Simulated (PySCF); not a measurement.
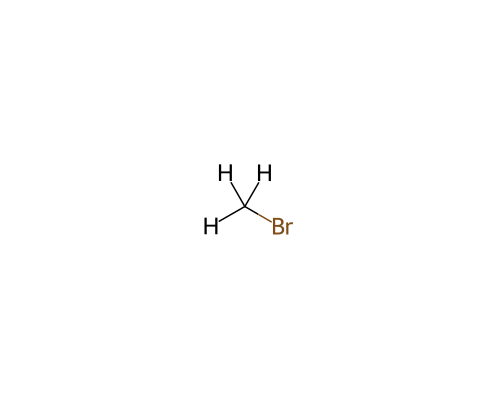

Source: calculation with PySCF.

A structural formula.

### Give its SMILES.

CBr

### Give the formula, hydrogens included.

CH3Br.

### An optimisation with PBE0-D3(BJ)/def2-SVP gave a structure of which point group?

C3v.

The PBE0-D3(BJ)/def2-SVP geometry optimisation behind this (5 atoms in its input) took 3.5 s (wall time) on one thread of AMD EPYC 9R45, with a peak memory of 0.28 GiB. The host was shared with other jobs, which can slow a run.
